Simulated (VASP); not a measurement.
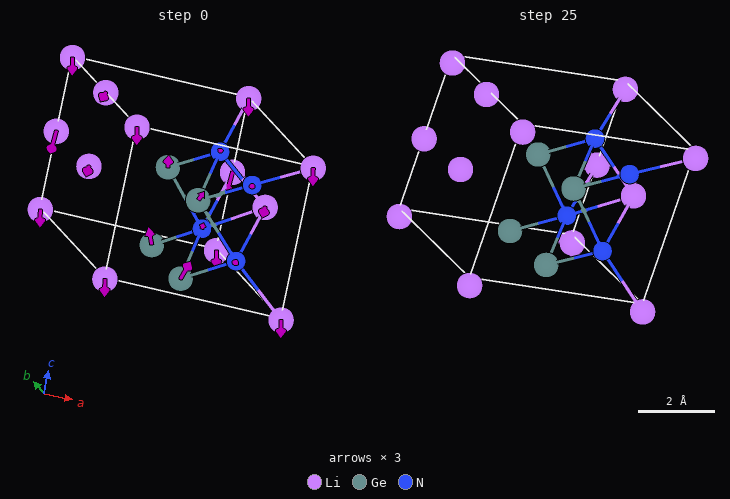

The structure of crystalline LiGeN (a generated structure, set up in P1) before (left) and after (right) a relaxation, at one scale. The purple arrows give the displacements (the part carried along by the change of the cell is left out), magnified 3 times.

The picture is a ball-and-stick view of the cell of the calculation, reduced to other axes, seen slightly off an axis. Lengths and directions refer to the drawn axes.

The run lets cell and atoms move.

Level of theory: VASP, Kohn-Sham DFT of a periodic cell, PBE, VASP PAW PBE potentials, recommended.

Input file:
```
PREC     = Normal         # precision mode
ENCUT    = 520            # plane-wave cutoff, eV
EDIFF    = 1E-5           # SCF threshold, eV
ISMEAR   = 0              # smearing method
SIGMA    = 0.05           # smearing width, eV
LREAL    = Auto         
LASPH    = True           # aspherical terms in the spheres
NELM     = 80             # most SCF steps
ALGO     = Fast           # electronic algorithm
ISIF     = 3              # what is computed and relaxed
LWAVE    = False          # write WAVECAR
LCHARG   = False          # write CHGCAR
GGA      = PE             # functional
IBRION   = 2              # ionic algorithm
NSW      = 110            # ionic steps
EDIFFG   = -0.03          # ionic threshold
ISYM     = 0            
KPAR     = 4
```

Launched with:
```bash
cat potpaw_PBE.64/Li_sv/POTCAR potpaw_PBE.64/Ge_d/POTCAR potpaw_PBE.64/N/POTCAR > POTCAR
mpirun -np 4 vasp_std > vasp.out
```

Describe what moved and what it gained.

The run was cut off at its time limit before the relaxation converged, so the last structure is only a point on the way. After 25 geometry steps the energy has fallen by 0.613 eV per cell of the calculation. Largest force component: 2.3 eV/Å at the start, 0.32 eV/Å at the end. The pressure goes from 0.86 to −0.38 GPa. The atom that moves furthest relative to the cell is a Li atom (0.35 Å roughly along −c). Largest moves by element: Li 0.35 Å, Ge 0.26 Å, N 0.07 Å. The drawn cell changes at constant volume: a 5.125 → 4.882 Å (−4.7 %), b 5.953 → 5.991 Å (+0.6 %), c 6.029 → 6.066 Å (+0.6 %), α 119.4° → 119.8°, β 105.2° → 95.1°, γ 91.2° → 93.9°. Among the contacts that change: Li–N 2.236 → 2.045 Å, Ge–N 2.159 → 2.020 Å, Li–N 2.114 → 2.240 Å, Li–N 2.233 → 2.120 Å. Among the angles between lasting bonds that change: N–Li–N 84.3° → 93.8°, N–Ge–N 89.9° → 98.0°, Li–N–Ge 92.7° → 84.9°. The space group stays P1 (No. 1).

Run time: the PBE cell relaxation behind this (12 atoms in its input) was stopped at its time limit after 88 min of wall time on 4 MPI ranks of Intel Xeon 6975P-C (Granite Rapids). The host was shared with other jobs.
